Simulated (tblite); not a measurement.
**C2H3OSi− (SMILES C#C[SiH-]O) at GFN2-xTB**

Aim: the energy change on altering one bond length of C2H3OSi− at GFN2-xTB, from 2 runs. 

Program for the calculation: tblite 0.8.0.

6 further runs of the same task are left out: 4 that didn't finish, 2 set aside as unsound or not needed.

## 1. The system as given

C2H3OSi−: 7 atoms, total charge -1, spin state singlet. SMILES: `C#C[SiH-]O`. Geometry: optimised at GFN2-xTB. This is one conformer, not always the lowest.

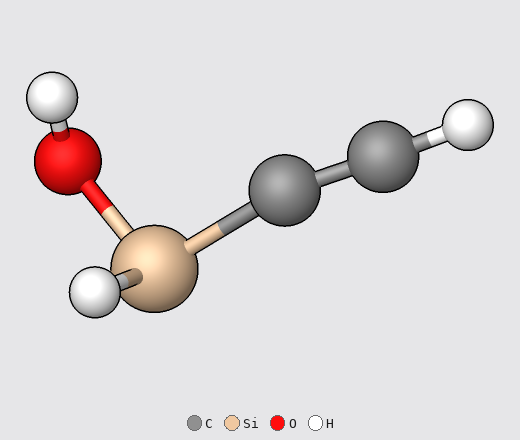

The structure, seen from a chosen angle (carbon grey, silicon light orange, oxygen red, hydrogen white).

## 2. Vibrational wavenumbers at GFN2-xTB

Contents of start.xyz:

```xyz
7

C      0.278661    -1.899939     0.554145
C      0.053524    -0.719379     0.412040
Si    -0.811944     0.943788     0.316766
O     -0.622738     1.431344    -1.308490
H      0.530111    -2.924706     0.675813
H      0.299787     1.768559     1.002993
H      0.272609     1.400323    -1.653267
```

Contents of xtb_job.py:

```python
import json
import numpy as np
from tblite.interface import Calculator
from tblite.interface import symbols_to_numbers
from ase.data import atomic_masses

symbols = list(map(str, np.loadtxt("start.xyz", skiprows=2, usecols=0, dtype=str, ndmin=1)))
numbers = np.array(symbols_to_numbers(symbols))
positions = np.loadtxt("start.xyz", skiprows=2, usecols=(1, 2, 3), ndmin=2) / 0.5291772

calc = Calculator("GFN2-xTB", numbers, positions, charge=-1, uhf=0)
calc.set("verbosity", 0)
calc.set("accuracy", 0.01)
res = calc.singlepoint()
h = 0.005  # bohr
n = positions.size
H, D = np.zeros((n, n)), np.zeros((n, 3))
for a in range(n):
    g, d = [], []
    for sign in (1, -1):
        x = positions.ravel().copy()
        x[a] += sign * h
        calc.update(x.reshape(-1, 3))
        y = calc.singlepoint()
        g.append(y.get('gradient').ravel())
        d.append(y.get('dipole'))
    H[a], D[a] = (g[0] - g[1]) / (2 * h), (d[0] - d[1]) / (2 * h)
mass = np.repeat(atomic_masses[numbers], 3)
H = (H + H.T) / 2 / np.sqrt(np.outer(mass, mass))
# project out translations and rotations
com = positions - atomic_masses[numbers] @ positions / atomic_masses[numbers].sum()
T = [np.tile(v, len(numbers)) for v in np.eye(3)] + [np.cross(com, v).ravel() for v in np.eye(3)]
U, sv, _ = np.linalg.svd((np.array(T) * np.sqrt(mass)).T)
Q = U[:, (sv > 1e-3 * sv.max()).sum():]
w, V = np.linalg.eigh(Q.T @ H @ Q)
freq = np.sign(w) * np.sqrt(np.abs(w)) * 5140.487
inten = (((Q @ V).T / np.sqrt(mass)) @ D) ** 2
inten = inten.sum(axis=1) * 974.88
print(f"E = {res.get('energy'):.8f} Eh, max gradient {np.abs(res.get('gradient')).max():.2e} Eh/bohr")
print("mode   frequency/cm^-1   IR/(km/mol)")
for i, (v, s) in enumerate(zip(freq, inten), 1):
    print(f"{i:4d} {v:14.2f} {s:14.3f}")
zpe = freq[freq > 0].sum() / 2 / 219474.63
print(f"imaginary modes: {(freq < -10).sum()}, zero-point energy {zpe:.6f} Eh = {zpe * 2625.4996:.4f} kJ/mol")
out = {k: np.asarray(res.get(k)).tolist() for k in ("energy", "gradient", "charges", "dipole", "orbital-energies", "orbital-occupations")}
out.update(symbols=symbols, positions=(positions * 0.529177210903).tolist(), frequencies=freq.tolist(), intensities=inten.tolist(), zpe=zpe)
json.dump(out, open("results.json", "w"))
```

Launch:

```sh
python xtb_job.py
```

The program printed:

```text
E = -11.68040370 Eh, max gradient 2.21e-05 Eh/bohr
mode   frequency/cm^-1   IR/(km/mol)
   1         101.28          2.100
   2         185.46         14.787
   3         286.81          3.667
   4         364.53         82.726
   5         526.04         11.457
   6         573.77         33.916
   7         630.43         38.409
   8         638.58        204.539
   9         669.99        176.916
  10         735.53        108.327
  11         892.23         59.889
  12        1453.16       1378.319
  13        2111.01        166.534
  14        3187.07        158.510
  15        3509.12        183.329
imaginary modes: 0, zero-point energy 0.036143 Eh = 94.8937 kJ/mol
```

It took 0.62 s on 1 thread of Intel Xeon at 2.70GHz, shared host.

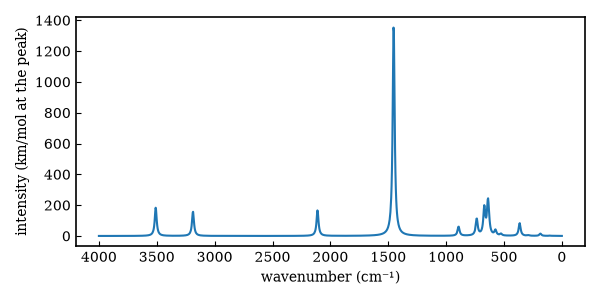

Harmonic infrared spectrum, unscaled, lines broadened by 10 cm⁻¹.

## 3. The distorted shape: energy and forces at GFN2-xTB

Contents of script.py:

```python
import json
import numpy as np
from tblite.interface import Calculator
from tblite.interface import symbols_to_numbers

geometry = """
C      0.240206    -1.746492     0.537484
C      0.012946    -0.567052     0.391044
Si    -0.850394     1.096938     0.297124
O     -0.660964     1.587208    -1.326946
H      0.532100    -2.924350     0.678900
H      0.263536     1.918158     0.984764
H      0.234136     1.557408    -1.673046
"""
lines = [l.split() for l in geometry.strip().splitlines()]
symbols = [l[0] for l in lines]
numbers = np.array(symbols_to_numbers(symbols))
positions = np.array([l[1:4] for l in lines], float) / 0.5291772

tb = Calculator("GFN2-xTB", numbers, positions, charge=-1, uhf=0)
tb.set("verbosity", 0)
tb.set("accuracy", 0.1)
tb.add("spin-polarization", 1.0)
wfn = tb.singlepoint()

print(f"E(total): {wfn.get('energy') * 27.211386:.8f} eV")
eps = np.atleast_2d(wfn.get("orbital-energies")) * 27.211386
occ = np.atleast_2d(wfn.get("orbital-occupations"))
filled = occ.sum(axis=0) if eps.shape[0] == 1 else occ[0]
homo = np.nonzero(filled > 0.5)[0].max()
print("  MO   occupation   energy/eV")
for i in range(max(0, homo - 4), min(eps.shape[1], homo + 5)):
    print(f"{i + 1:4d} {filled[i]:10.4f} {eps[0, i]:12.4f}")
mu = wfn.get("dipole") * 2.541746
print(f"Dipole moment: {np.linalg.norm(mu):.4f} D, components " + " ".join(f"{c:.4f}" for c in mu))
q = wfn.get("charges")
g = wfn.get("gradient")
print("atom     charge      dE/dx        dE/dy        dE/dz   (Eh/bohr)")
for i, s in enumerate(symbols):
    print(f"{s:<2}{i + 1:<3} {q[i]:9.4f} {g[i, 0]:12.7f} {g[i, 1]:12.7f} {g[i, 2]:12.7f}")
print(f"gradient norm {np.linalg.norm(g):.6f} Eh/bohr")
out = {k: np.asarray(wfn.get(k)).tolist() for k in ("energy", "gradient", "charges", "dipole", "orbital-energies", "orbital-occupations")}
out.update(symbols=symbols, positions=(positions * 0.529177210903).tolist())
json.dump(out, open("results.json", "w"))
```

Launch:

```sh
python script.py
```

The program printed:

```text
E(total): -317.53336557 eV
  MO   occupation   energy/eV
   7     1.0000      -5.9992
   8     1.0000      -5.2386
   9     1.0000      -5.1420
  10     1.0000      -4.7127
  11     1.0000      -1.8908
  12     0.0000       0.9409
  13     0.0000       1.0812
  14     0.0000       2.5600
  15     0.0000       3.2071
Dipole moment: 4.4710 D, components 3.5427 -2.5234 -1.0355
atom     charge      dE/dx        dE/dy        dE/dz   (Eh/bohr)
C 1     -0.1618   -0.0145600    0.0545240   -0.0062204
C 2     -0.1904   -0.0020518    0.0068747   -0.0008412
Si3      0.1843    0.0012670   -0.0022600    0.0003436
O 4     -0.6248   -0.0003772    0.0004123   -0.0006403
H 5     -0.1046    0.0153734   -0.0600350    0.0070847
H 6     -0.2972    0.0001379    0.0004965    0.0003270
H 7      0.1946    0.0002106   -0.0000125   -0.0000535
gradient norm 0.084702 Eh/bohr
```

Wall time 0.22 s (1 thread of Intel Xeon at 2.70GHz, shared host).

## 4. Results

At GFN2-xTB:

| quantity | value |
| --- | --- |
| first shape: total energy | -11.68040 Eh |
| first shape: HOMO energy | -1.77 eV |
| first shape: LUMO energy | 1.05 eV |
| first shape: HOMO–LUMO gap | 2.82 eV |
| first shape: largest force on an atom | 0.002 eV/Å |
| first shape: lowest harmonic wavenumber | 101 cm⁻¹ |
| first shape: highest harmonic wavenumber | 3509 cm⁻¹ |
| first shape: zero-point energy | 94.9 kJ/mol |
| distorted shape: total energy | -11.66914 Eh |
| distorted shape: HOMO energy | -1.89 eV |
| distorted shape: LUMO energy | 0.94 eV |
| distorted shape: HOMO–LUMO gap | 2.83 eV |
| distorted shape: largest force on an atom | 3.207 eV/Å |
| energy change with the C1–H5 bond stretched from 1.062 to 1.222 Å | 0.307 eV |

**Reading.** With the C1–H5 bond stretched from 1.062 to 1.222 Å the energy rises by 0.31 eV (7.1 kcal/mol). All 15 modes (first shape) are real, so the shape is a minimum at this level. Mulliken charges (first shape) run from -0.63 on O4 to +0.19 on H7.
